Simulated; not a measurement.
# Geometry relaxation of AlN$_{3}$H$_{6}$

AlN$_{3}$H$_{6}$, computed with RKS r2SCAN-D4/6-31G.

It belongs to a series of runs on one base structure; here: start relaxed.

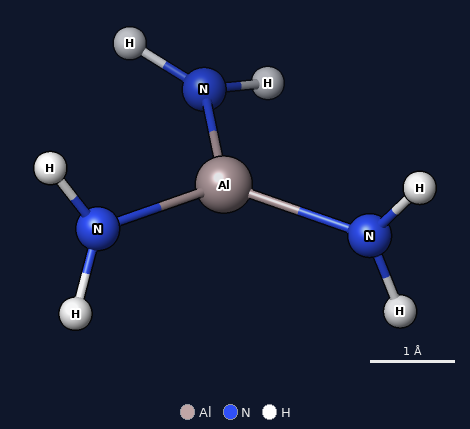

Figure 1. The structure as given in the input (ball-and-stick view, seen at a tilt). Sticks mark near contacts.

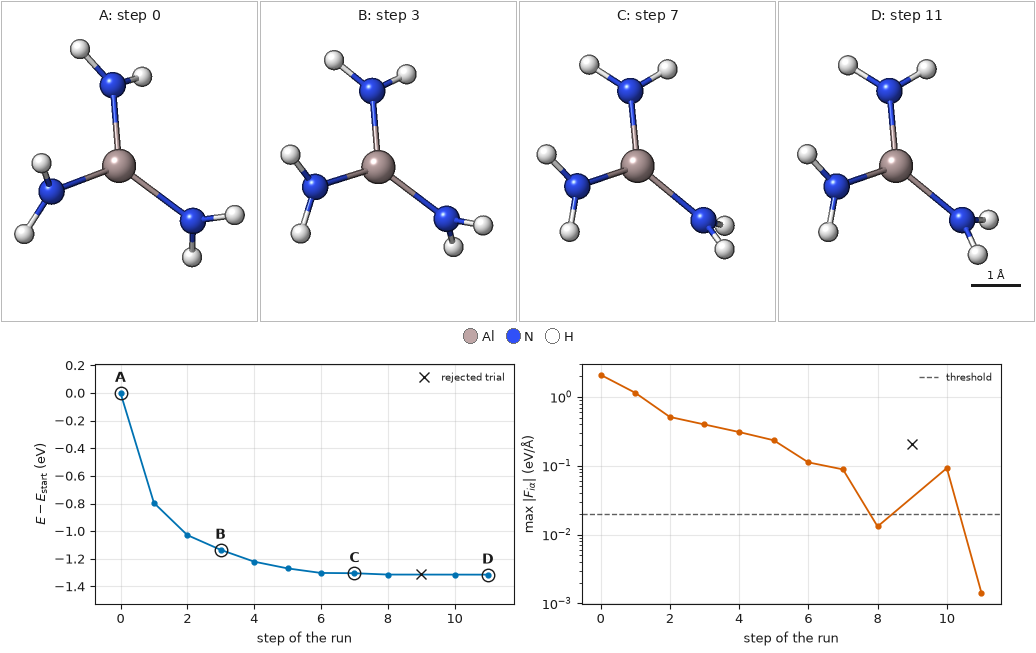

Figure 2. Frames of the relaxation (ball-and-stick view, seen at a tilt) above the curves, on which the letters mark them (the first geometry is step 0 here and step 1 in the log).

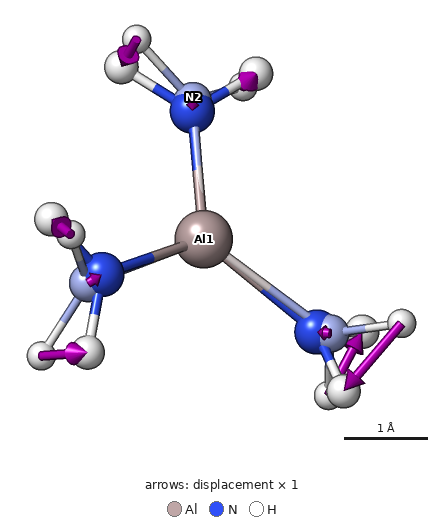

Figure 3. Start (faint) and end (solid) with the displacements as pink arrows, at true length (ball-and-stick view, seen at a tilt). The two geometries are laid on each other by the best rigid fit. The energy falls by 1.315 eV in 11 geometry steps. Largest force component: 2.1 eV/Å at the start, 0.0014 eV/Å at the end. The line search rejected the trial step at point 9 (counted from 0) and went back. The atom that moves furthest after the best rigid fit is H6 (1.08 Å). By element the largest moves are H 1.08 Å, N 0.20 Å. Al stays in place. Among the contacts that change: Al1–N2 1.920 → 1.796 Å, N2–H3 1.060 → 1.011 Å. Among the angles that change: H9–N8–H10 120.0° → 111.3°, Al1–N8–H9 120.0° → 124.4°. (Atoms are counted from 1 in the order of the input.)

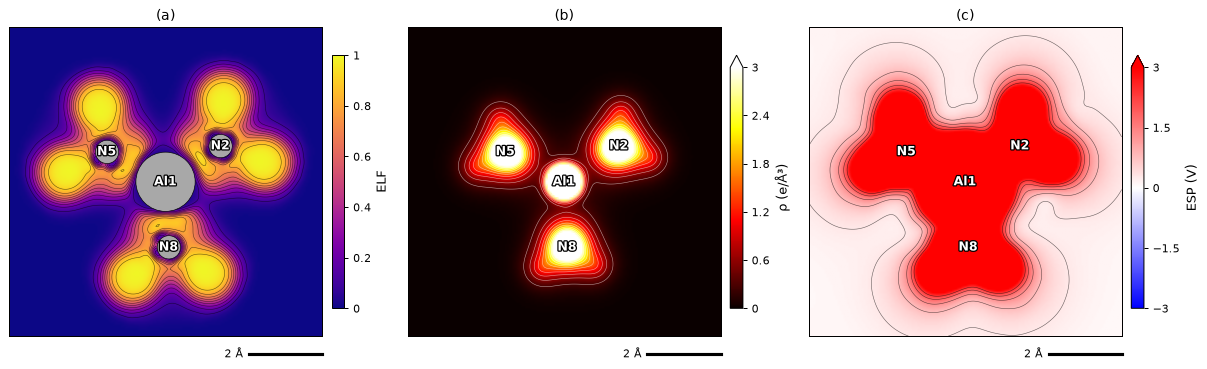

Figure 4. (a) ELF; (b) total electron density; (c) molecular electrostatic potential on the plane of atoms N2, Al1 and N5. Grey discs, where drawn, cover atomic cores. The section cuts through Al and N sites. Al–N (1.80 Å): ρ at the midpoint is about 0.69 e/Å³; the ELF peaks at about 0.95 in the valence shell of N, 0.6 Å from its nucleus, and is about 0.40 at the midpoint. The potential has no marked negative region in this plane.

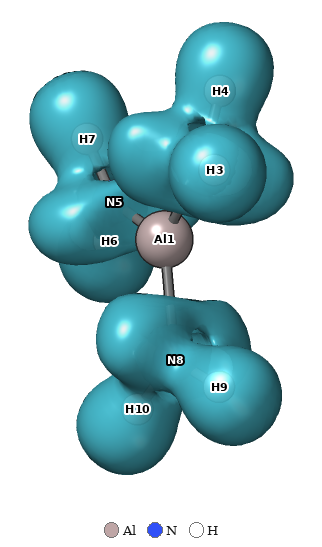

Figure 5. Isosurface of the ELF at 0.75 (cyan), seen at an oblique angle. Only the valence region is drawn (cores and ρ < 0.01 e/Å³ removed). Values along some short contacts: Al–N (1.80 Å): the ELF peaks at about 0.95 in the valence shell of N, 0.6 Å from its nucleus, and is about 0.40 at the midpoint. N–H (1.01 Å): the ELF climbs to about 1 towards the hydrogen, as it does in any bond to H (a covalent bond by its length).

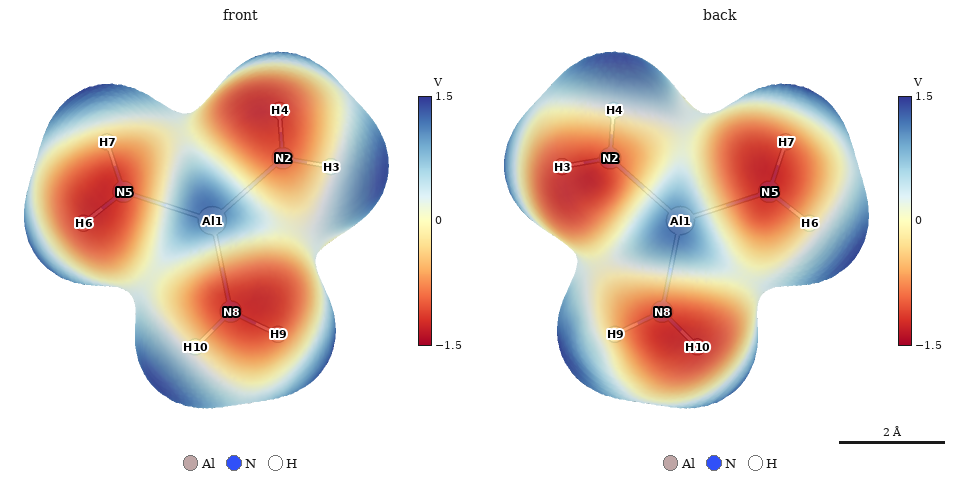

Figure 6. The molecular electrostatic potential painted on the density surface at 0.002 e/bohr³, seen face on and from behind; the colour scale runs from red (negative) to blue (positive). A positive charge is drawn to the negative regions and a negative charge to the positive ones.

The input and output of the run follow.

Input:
```yaml
crystal:
  periodic: [false, false, false]
  atoms:
    - { symbol: Al, position_ang: [0.0, 0.0, 0.0] }
    - { symbol: "N", position_ang: [0.0, 0.0, 1.92] }
    - { symbol: H, position_ang: [-0.877, -0.2713, 2.45] }
    - { symbol: H, position_ang: [0.877, 0.2713, 2.45] }
    - { symbol: "N", position_ang: [1.6627, 0.0, -0.96] }
    - { symbol: H, position_ang: [2.1293, -0.9179, -1.2118] }
    - { symbol: H, position_ang: [2.1141, 0.9179, -1.2382] }
    - { symbol: "N", position_ang: [-1.6627, 0.0, -0.96] }
    - { symbol: H, position_ang: [-2.3316, -0.8164, -0.8614] }
    - { symbol: H, position_ang: [-1.9118, 0.8164, -1.5886] }
basis:
  gaussian: { orbitals: "6-31G" }
hamiltonian:
  xc: r2scan
  dispersion: d4
relax:
  f_tol: 0.02
  max_steps: 40
output:
  orbitals: {}
```

Command:
```bash
dft run input.yaml --threads 1 --pin off --max-ram 2048MiB --backend cpu --events-out ev --progress --plain --runs-dir out
```

The program's output:
```
The last accepted step is kept in [file] (removed where the run ends without a failure and the disk answers)
Engine: dft, aarch64-unknown-linux-gnu
Functional definition: r2SCAN
  parameter k0 = 0.174
  parameter k1 = 0.065
  parameter a1 = 4.9479
  exchange = r2scan_x(k0 = k0, k1 = k1, a1 = a1)
  correlation = r2scan_c
773 factors; integrals over basis functions are off by at most 1.7e-4 eV
mean field evaluation 1: about -11141.7135 eV, gradient 9.6e1 eV
mean field evaluation 2: about -11091.7672 eV, gradient 1.6e2 eV
mean field evaluation 4: about -11160.1194 eV, gradient 1.9e1 eV
mean field evaluation 8: about -11160.8505 eV, gradient 2.1e-1 eV
mean field -11160.85059257 eV, -410.1536941806 hartree, gradient 2.8e-5 eV, S^2 0.000000; 0 other end points of the search recorded, 0 dependent functions left out
the calculation of the forces begins
reference -11160.85060717 eV, -410.1536947171 hartree; 20, 20 occupied and 32, 32 virtual orbitals, 773 factors
relax step   1: F+E_penalty+E_count = -11160.88874912 eV  Δ(F+E_penalty+E_count) = +0.000e0 eV  max|allowed force component| = 2.094e0 eV/Å  Δτ_max = 0.0000 Å  (23 SCF iters, accepted)
these checks for a lower state are left out or cut short: starts, cluster_reference, orbital_swaps, neighbouring_geometries, increment
773 factors; integrals over basis functions are off by at most 1.7e-4 eV
mean field evaluation 16: about -11161.6543 eV, gradient 3.0e-1 eV
mean field -11161.64496766 eV, -410.1828869269 hartree, gradient 7.1e-6 eV, S^2 0.000000; 0 other end points of the search recorded, 0 dependent functions left out
[... from here on the field's lines of each further geometry are left out, up to the last ...]
relax step   2: F+E_penalty+E_count = -11161.68405959 eV  Δ(F+E_penalty+E_count) = -7.953e-1 eV  max|allowed force component| = 1.147e0 eV/Å  Δτ_max = 0.1945 Å  (26 SCF iters, accepted)
relax step   3: F+E_penalty+E_count = -11161.91725909 eV  Δ(F+E_penalty+E_count) = -2.332e-1 eV  max|allowed force component| = 5.108e-1 eV/Å  Δτ_max = 0.1947 Å  (27 SCF iters, accepted)
relax step   4: F+E_penalty+E_count = -11162.02393681 eV  Δ(F+E_penalty+E_count) = -1.067e-1 eV  max|allowed force component| = 3.970e-1 eV/Å  Δτ_max = 0.2000 Å  (25 SCF iters, accepted)
relax step   5: F+E_penalty+E_count = -11162.10943974 eV  Δ(F+E_penalty+E_count) = -8.550e-2 eV  max|allowed force component| = 3.082e-1 eV/Å  Δτ_max = 0.2000 Å  (26 SCF iters, accepted)
relax step   6: F+E_penalty+E_count = -11162.15810794 eV  Δ(F+E_penalty+E_count) = -4.867e-2 eV  max|allowed force component| = 2.340e-1 eV/Å  Δτ_max = 0.2000 Å  (25 SCF iters, accepted)
relax step   7: F+E_penalty+E_count = -11162.19106831 eV  Δ(F+E_penalty+E_count) = -3.296e-2 eV  max|allowed force component| = 1.117e-1 eV/Å  Δτ_max = 0.2000 Å  (25 SCF iters, accepted)
relax step   8: F+E_penalty+E_count = -11162.19300993 eV  Δ(F+E_penalty+E_count) = -1.942e-3 eV  max|allowed force component| = 8.835e-2 eV/Å  Δτ_max = 0.0196 Å  (23 SCF iters, accepted)
relax step   9: F+E_penalty+E_count = -11162.20275710 eV  Δ(F+E_penalty+E_count) = -9.747e-3 eV  max|allowed force component| = 1.308e-2 eV/Å  Δτ_max = 0.1299 Å  (25 SCF iters, accepted)
relax step  10: F+E_penalty+E_count = -11162.20223142 eV  Δ(F+E_penalty+E_count) = +5.257e-4 eV  max|allowed force component| = 2.075e-1 eV/Å  Δτ_max = 0.0450 Å  (22 SCF iters, rejected (line search))
relax step  11: F+E_penalty+E_count = -11162.20302688 eV  Δ(F+E_penalty+E_count) = -2.698e-4 eV  max|allowed force component| = 9.222e-2 eV/Å  Δτ_max = 0.0220 Å  (21 SCF iters, accepted)
the calculation of the forces begins
reference -11162.16337779 eV, -410.2019381477 hartree; 20, 20 occupied and 32, 32 virtual orbitals, 773 factors
relax step  12: F+E_penalty+E_count = -11162.20335896 eV  Δ(F+E_penalty+E_count) = -3.321e-4 eV  max|allowed force component| = 1.422e-3 eV/Å  Δτ_max = 0.0166 Å  (21 SCF iters, accepted)
773 factors; integrals over basis functions are off by at most 1.7e-4 eV
mean field evaluation 96: about -11162.1634 eV, gradient 7.3e-5 eV
mean field -11162.16336460 eV, -410.2019376628 hartree, gradient 6.6e-5 eV, S^2 0.000000; 1 other end points of the search recorded, 0 dependent functions left out
the calculation of the forces begins
reference -11162.16337779 eV, -410.2019381477 hartree; 20, 20 occupied and 32, 32 virtual orbitals, 773 factors
Total energy: -11162.20337215 eV, -410.2034079134 hartree
Atom 0 at     0.000143     0.000048     0.000136 Å, force    -0.000106    -0.000216    -0.000293 eV/Å
Atom 1 at    -0.004107     0.041623     1.795584 Å, force     0.000219     0.000555     0.000175 eV/Å
Atom 2 at    -0.811175     0.272779     2.359047 Å, force    -0.000240     0.000007     0.000384 eV/Å
Atom 3 at     0.800268    -0.163254     2.372888 Å, force     0.000364     0.000159     0.000364 eV/Å
Atom 4 at     1.550708     0.122684    -0.897798 Å, force     0.000054    -0.000320     0.000181 eV/Å
Atom 5 at     1.682990    -0.184086    -1.852101 Å, force    -0.000073     0.001422    -0.000510 eV/Å
Atom 6 at     2.403553     0.507071    -0.514135 Å, force     0.000180    -0.001192     0.000423 eV/Å
Atom 7 at    -1.546577    -0.164318    -0.897660 Å, force     0.000251     0.000136    -0.000415 eV/Å
Atom 8 at    -2.402146    -0.526918    -0.499169 Å, force    -0.000163    -0.000181     0.000172 eV/Å
Atom 9 at    -1.673657     0.094371    -1.866793 Å, force    -0.000487    -0.000369    -0.000480 eV/Å
Dipole moment:     0.000029     0.000045     0.000048 e Å
```

Trajectory as extended XYZ (Å, eV, eV/Å), 12 frames, from step=1 to step=12:
```
10
Properties=species:S:1:pos:R:3:forces:R:3 step=1 energy=-11160.88875
Al    0.0000    0.0000    0.0000    0.0202  -0.0128   0.0302
N     0.0000    0.0000    1.9200   -0.0508  -0.0773  -1.1867
H    -0.8770   -0.2713    2.4500    1.8586   0.7745  -0.5106
H     0.8770    0.2713    2.4500   -1.8543  -0.7715  -0.5681
N     1.6627    0.0000   -0.9600   -0.6003   0.2611   0.6205
H     2.1293   -0.9179   -1.2118   -0.5182   2.0728   0.2284
H     2.1141    0.9179   -1.2382   -0.3680  -2.0938   0.2351
N    -1.6627    0.0000   -0.9600    0.6252  -0.1415   0.6885
H    -2.3316   -0.8164   -0.8614    0.8144   1.8986  -0.5237
H    -1.9118    0.8164   -1.5886    0.0732  -1.9100   0.9864
10
Properties=species:S:1:pos:R:3:forces:R:3 step=2 energy=-11161.68406
Al    0.0030    0.0010   -0.0082   -0.0055   0.0079   0.1620
N    -0.0025   -0.0256    1.8380   -0.2069  -0.0063  -0.4659
H    -0.8785   -0.1111    2.3897    1.1471   0.2202  -0.3837
H     0.8670    0.0881    2.3855   -0.9728  -0.2605  -0.3055
N     1.6452    0.0435   -0.8812   -0.6462   0.1163   0.2478
H     2.0917   -0.8194   -1.2076   -0.1218   0.6558   0.0791
H     2.0881    0.9011   -1.2233   -0.0599  -0.6462   0.1450
N    -1.6355   -0.0099   -0.8848    0.6461   0.1790   0.0592
H    -2.3340   -0.7515   -0.7844    0.1905   0.6382  -0.1245
H    -1.8444    0.6838   -1.6236    0.0294  -0.9044   0.5867
10
Properties=species:S:1:pos:R:3:forces:R:3 step=3 energy=-11161.91726
Al    0.0033    0.0084   -0.0288    0.0528   0.0038  -0.1080
N    -0.0083   -0.0260    1.7522   -0.1694  -0.0960   0.4849
H    -0.8511   -0.0913    2.3204    0.3001   0.1285  -0.1041
H     0.8357    0.0199    2.3146   -0.1803  -0.1114  -0.0546
N     1.5989    0.0703   -0.8663   -0.0615   0.2854  -0.0092
H     2.0641   -0.7562   -1.1995    0.1107  -0.2757  -0.1612
H     2.1155    0.8957   -1.1289    0.0557   0.1209   0.0556
N    -1.5880   -0.0357   -0.8640   -0.5108  -0.0858  -0.2479
H    -2.3783   -0.6426   -0.6293    0.3610   0.4735  -0.0668
H    -1.7919    0.5573   -1.6704    0.0418  -0.4432   0.2114
10
Properties=species:S:1:pos:R:3:forces:R:3 step=4 energy=-11162.02394
Al    0.0083    0.0077   -0.0232    0.0427   0.0294   0.0117
N    -0.0170   -0.0310    1.7626   -0.1043   0.0076   0.3124
H    -0.8585   -0.0093    2.3313    0.1907   0.0503  -0.0758
H     0.8241   -0.0493    2.3283   -0.1172  -0.0790  -0.0326
N     1.5951    0.0927   -0.8753    0.2137   0.0607  -0.2563
H     1.9842   -0.7023   -1.3748   -0.0876   0.1775   0.0015
H     2.1879    0.9098   -0.9845   -0.0984  -0.1709   0.1387
N    -1.5778   -0.0574   -0.8628   -0.3970  -0.0685  -0.3349
H    -2.4055   -0.5614   -0.5395    0.3220   0.3489  -0.1117
H    -1.7406    0.4005   -1.7621    0.0354  -0.3560   0.3470
10
Properties=species:S:1:pos:R:3:forces:R:3 step=5 energy=-11162.10944
Al    0.0145    0.0059   -0.0152    0.0310   0.0191   0.0109
N    -0.0226   -0.0188    1.7761   -0.0088   0.0170   0.1269
H    -0.8580    0.0836    2.3399    0.0734   0.0183  -0.0302
H     0.8037   -0.1353    2.3494   -0.0592  -0.0145  -0.0163
N     1.5819    0.1151   -0.9015    0.2382  -0.0179  -0.2007
H     1.9106   -0.6107   -1.5367   -0.1109   0.3082   0.1081
H     2.2463    0.8839   -0.8449   -0.1606  -0.2777   0.0592
N    -1.5607   -0.0947   -0.8701   -0.1838  -0.0135  -0.1738
H    -2.4185   -0.4736   -0.4780    0.1778   0.1320  -0.0982
H    -1.6972    0.2445   -1.8191    0.0029  -0.1712   0.2141
10
Properties=species:S:1:pos:R:3:forces:R:3 step=6 energy=-11162.15811
Al    0.0134    0.0033   -0.0089    0.0079   0.0068  -0.0024
N    -0.0188   -0.0008    1.7845    0.0067   0.0245   0.0553
H    -0.8445    0.1549    2.3482    0.0233   0.0150  -0.0116
H     0.7956   -0.1701    2.3603   -0.0166   0.0007  -0.0059
N     1.5703    0.1235   -0.9064    0.1980   0.0028  -0.1197
H     1.8285   -0.4910   -1.6743   -0.0664   0.2278   0.1217
H     2.3029    0.8007   -0.7105   -0.1462  -0.2341  -0.0096
N    -1.5508   -0.1224   -0.8796   -0.0949  -0.0179  -0.0526
H    -2.4181   -0.4434   -0.4648    0.0833   0.0250  -0.0570
H    -1.6785    0.1453   -1.8484    0.0049  -0.0506   0.0817
10
Properties=species:S:1:pos:R:3:forces:R:3 step=7 energy=-11162.19107
Al    0.0047    0.0023   -0.0039   -0.0026  -0.0013   0.0071
N    -0.0092    0.0245    1.7913    0.0091   0.0062   0.0122
H    -0.8208    0.2260    2.3597   -0.0042   0.0158  -0.0029
H     0.7983   -0.1821    2.3640   -0.0001   0.0073  -0.0044
N     1.5580    0.1247   -0.9009    0.0942  -0.0036  -0.0652
H     1.7474   -0.3424   -1.7808   -0.0264   0.1112   0.0860
H     2.3560    0.6676   -0.5909   -0.0717  -0.1117  -0.0236
N    -1.5486   -0.1474   -0.8913   -0.0147  -0.0055  -0.0180
H    -2.4151   -0.4709   -0.4821    0.0116  -0.0160  -0.0059
H    -1.6706    0.0976   -1.8651    0.0048  -0.0024   0.0146
10
Properties=species:S:1:pos:R:3:forces:R:3 step=8 energy=-11162.19301
Al    0.0061   -0.0082   -0.0036   -0.0130   0.0499   0.0064
N    -0.0091    0.0268    1.7913    0.0174  -0.0160   0.0139
H    -0.8213    0.2319    2.3575   -0.0021   0.0166  -0.0078
H     0.7969   -0.1796    2.3662    0.0003   0.0088   0.0012
N     1.5577    0.1245   -0.9020    0.0780  -0.0214  -0.0514
H     1.7434   -0.3259   -1.7905   -0.0249   0.0883   0.0597
H     2.3602    0.6543   -0.5830   -0.0590  -0.0884  -0.0091
N    -1.5485   -0.1487   -0.8903   -0.0130  -0.0240  -0.0179
H    -2.4147   -0.4749   -0.4826    0.0122  -0.0129  -0.0064
H    -1.6706    0.0999   -1.8630    0.0041  -0.0010   0.0113
10
Properties=species:S:1:pos:R:3:forces:R:3 step=9 energy=-11162.20276
Al    0.0013   -0.0001   -0.0001    0.0018   0.0006   0.0015
N    -0.0051    0.0385    1.7955   -0.0005   0.0019   0.0036
H    -0.8132    0.2651    2.3595    0.0024   0.0032  -0.0039
H     0.7990   -0.1682    2.3726    0.0003   0.0013  -0.0030
N     1.5520    0.1225   -0.8987    0.0025  -0.0003  -0.0049
H     1.6940   -0.2175   -1.8405   -0.0061   0.0128   0.0024
H     2.3947    0.5414   -0.5290    0.0004  -0.0131   0.0059
N    -1.5463   -0.1615   -0.8966   -0.0036  -0.0010  -0.0021
H    -2.4041   -0.5175   -0.4969    0.0015  -0.0045  -0.0005
H    -1.6725    0.0972   -1.8659    0.0013  -0.0009   0.0010
10
Properties=species:S:1:pos:R:3:forces:R:3 step=10 energy=-11162.20223 accepted=F
Al   -0.0005   -0.0005    0.0009   -0.0029   0.0056   0.0025
N    -0.0039    0.0429    1.7964    0.0163  -0.0092  -0.0229
H    -0.8098    0.2768    2.3590   -0.0283   0.0078   0.0187
H     0.7992   -0.1646    2.3742    0.0100  -0.0009   0.0032
N     1.5493    0.1236   -0.8978    0.2075   0.0182  -0.0905
H     1.6797   -0.1809   -1.8579   -0.0085   0.0682   0.1940
H     2.4082    0.5033   -0.5094   -0.1929  -0.0888  -0.1063
N    -1.5468   -0.1649   -0.8978   -0.0062  -0.0035  -0.0020
H    -2.4015   -0.5317   -0.5010    0.0045   0.0039  -0.0014
H    -1.6740    0.0961   -1.8664    0.0006  -0.0013   0.0046
10
Properties=species:S:1:pos:R:3:forces:R:3 step=11 energy=-11162.20303
Al    0.0007    0.0008    0.0000    0.0020  -0.0018  -0.0001
N    -0.0043    0.0400    1.7955   -0.0032   0.0048  -0.0011
H    -0.8115    0.2705    2.3592    0.0000   0.0005  -0.0001
H     0.7998   -0.1660    2.3726    0.0034  -0.0007   0.0012
N     1.5513    0.1230   -0.8983   -0.0860  -0.0065   0.0529
H     1.6871   -0.1986   -1.8450    0.0074  -0.0252  -0.0922
H     2.3986    0.5211   -0.5215    0.0751   0.0313   0.0408
N    -1.5465   -0.1625   -0.8972    0.0090  -0.0026   0.0055
H    -2.4024   -0.5243   -0.4991   -0.0060  -0.0034   0.0041
H    -1.6728    0.0960   -1.8663   -0.0018   0.0035  -0.0109
10
Properties=species:S:1:pos:R:3:forces:R:3 step=12 energy=-11162.20336
Al    0.0001    0.0000    0.0001   -0.0001  -0.0002  -0.0003
N    -0.0041    0.0416    1.7956    0.0002   0.0006   0.0002
H    -0.8112    0.2728    2.3590   -0.0002   0.0000   0.0004
H     0.8003   -0.1633    2.3729    0.0004   0.0002   0.0004
N     1.5507    0.1227   -0.8978    0.0001  -0.0003   0.0002
H     1.6830   -0.1841   -1.8521   -0.0001   0.0014  -0.0005
H     2.4036    0.5071   -0.5141    0.0002  -0.0012   0.0004
N    -1.5466   -0.1643   -0.8977    0.0003   0.0001  -0.0004
H    -2.4021   -0.5269   -0.4992   -0.0002  -0.0002   0.0002
H    -1.6737    0.0944   -1.8668   -0.0005  -0.0004  -0.0005
```

Key numbers:

- outcome: converged
- total energy: −11162.2034 eV
- mean-field energy: −11162.1634 eV
- largest force (length of the vector) at the end: 0.002 eV/Å
- hardware: 1 thread of Arm Neoverse V1, 24 GiB of memory available, shared host
- wall time: 50 s
- peak memory: 0.13 GiB
